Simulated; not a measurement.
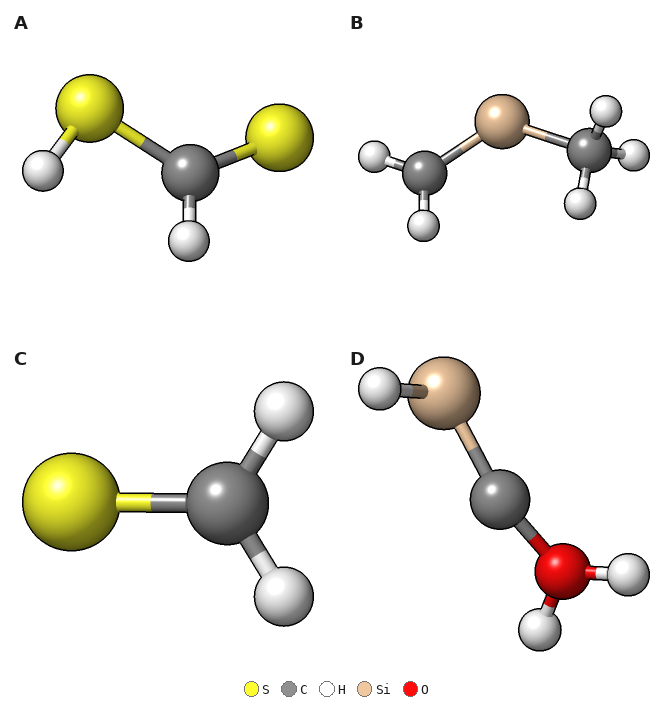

```sh
dft run in.yaml --threads 2 --pin off --events-out ev --progress --plain --max-ram 4352MiB
```

```yaml
crystal:
  periodic: [false, false, false]
  atoms:
    - {symbol: S, position_ang: [-1.376560, -0.777644, 1.302625]}
    - {symbol: C, position_ang: [-0.418915, -0.236863, 0.124010]}
    - {symbol: S, position_ang: [1.062940, 0.601572, 0.397030]}
    - {symbol: H, position_ang: [-0.662772, -0.375624, -0.929868]}
    - {symbol: H, position_ang: [1.395307, 0.788559, -0.893797]}
basis:
  gaussian: {orbitals: def2-TZVPP}
hamiltonian: {xc: pbe0, dispersion: d4}
output: {orbitals: {seedname: orbitals}}
```

Question: Which picture belongs to the input above?

Answer: A. The file holds CH2S2, `S=CS`.

Cost: 4 timed runs behind this (inputs of 4 to 8 atoms) needed 1.7 to 89 s of wall time each, on 2 threads of Arm Neoverse V1 or Arm Neoverse V2. The hosts were shared with other jobs. The program was a development build.
